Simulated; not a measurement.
# Zone-centre vibrations of CdH₂

CdH₂, trigonal, space group P3̄m1 (No. 164), a = 3.170 Å and c = 5.156 Å. The modes were computed with PBE by linear response (a plane-wave cutoff of 420 eV and 9 × 9 × 6 k-points). Each line is drawn with a width of 10 cm⁻¹, chosen for the plot; the lines are those of transverse modes, and the longitudinal ones of polar modes lie higher.

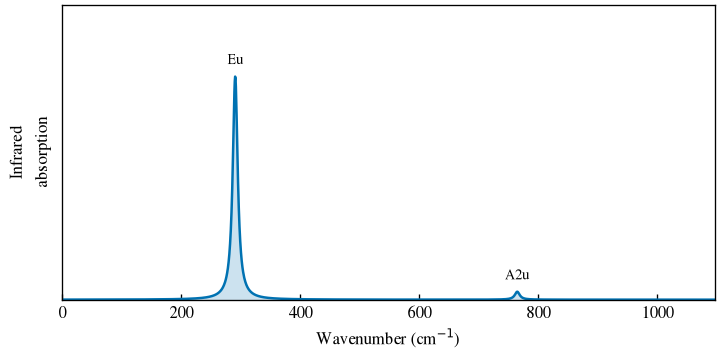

The primitive cell has three atoms, so there are 6 optical modes at the zone centre; they fall on four frequencies. In the infrared spectrum the Eu mode at 291.0 cm⁻¹ stands out.

This is a hypothetical crystal: its structure was drawn up for calculations, not measured. Its layers are held together partly by dispersion forces, which PBE leaves out, so spacings and soft modes between them are uncertain.

The run (DFPT phonons, PBE, CdH2, 3 atoms, k-mesh 9×9×6, cutoff 420 eV) took 46 s on 4 threads of Arm Neoverse V1, shared host.
